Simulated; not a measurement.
**FGaH3NOSi: density, localisation and related maps**

```xyz
8

F    -3.3966   -1.8449    0.5073
Ga   -4.4755    1.7358    0.7585
N    -1.0860   -1.0159    1.8269
O    -2.9390    0.7188    0.8303
Si   -2.2206   -0.7262    0.5742
H    -0.4873   -1.8324    1.8005
H    -1.3104   -0.7534    2.7789
H    -1.5220   -0.8183   -0.7266
```

Geometry: B3LYP/6-31G*.

Method: isolated molecule in a Gaussian basis; Kohn-Sham density functional theory, functional PBE0.

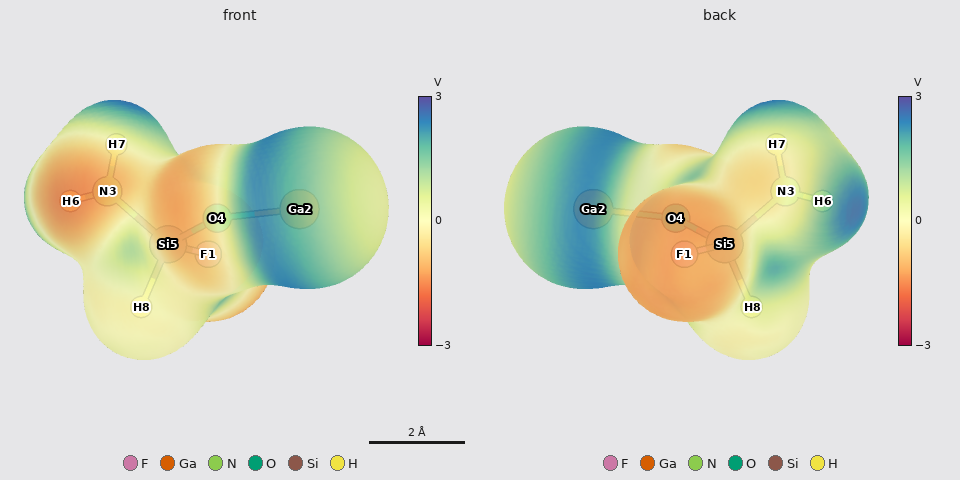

Figure 1. The electrostatic potential painted on the density surface at 0.004 e/bohr³, seen from the front and from behind; red is negative and blue positive.

> Where is the surface potential most negative and most positive?

The most negative region (about −1.5 V) lies over N3, the most positive (about +2.5 V) over H6 and H7. N3 is a likely acceptor of a hydrogen bond.

> How polar is the molecule by this calculation?

Its dipole moment is 1.48 D.

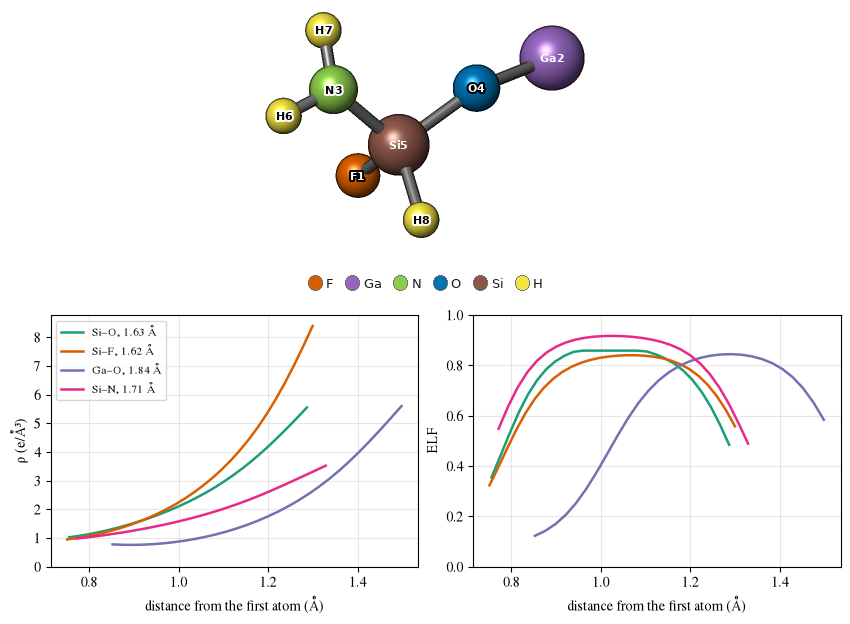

Figure 2. Electron density and electron localisation function along straight lines between neighbouring atoms. The curves leave out the atomic cores. The structure is drawn too.

> Compare the contacts.

Si–O (1.63 Å): ρ is about 1.2 e/Å³ halfway; the ELF peaks at about 0.85 between the atoms (a shared but strongly polarised pair).
Si–F (1.62 Å): ρ is about 1.1 e/Å³ halfway; the ELF peaks at about 0.85 in the valence shell of F, 0.5 Å from its nucleus, and is about 0.55 at the midpoint.
Ga–O (1.84 Å): ρ at the midpoint is about 0.77 e/Å³; the ELF peaks at about 0.85 in the valence shell of O, 0.6 Å from its nucleus, and is about 0.20 at the midpoint.
Si–N (1.71 Å): the density is about 1.1 e/Å³ at the midpoint; the ELF peaks at about 0.90 between the atoms, as expected for a shared but strongly polarised pair.

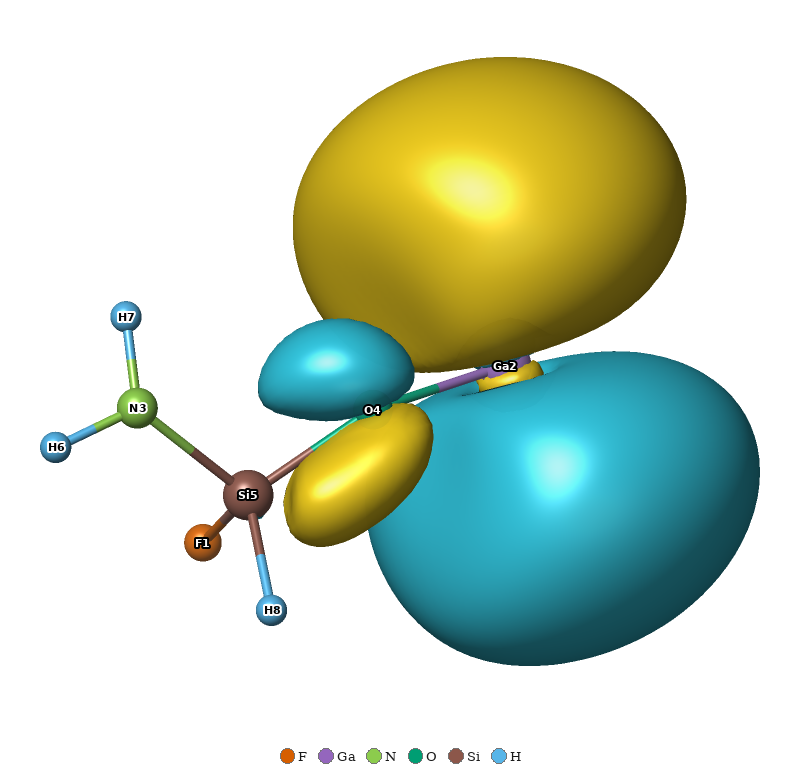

Figure 3. One frontier orbital at ±0.05 Å⁻³ᐟ² (yellow and cyan are the two phases), seen at a tilt.

> Which orbital is it: HOMO or LUMO?

The LUMO, at −1.35 eV. Its weight (Hirshfeld) is mainly on Ga2 (about 90 %).

Time and hardware: the run behind this (8 atoms in its input) took 5.7 s of wall time on 2 threads of Intel Xeon 6975P-C (Granite Rapids). Command: `dft run input.yaml --threads 2 --pin off --max-ram 4350MiB --events-out events.jsonl --progress --plain --runs-dir runs`. The host was shared, and the program was a development build.
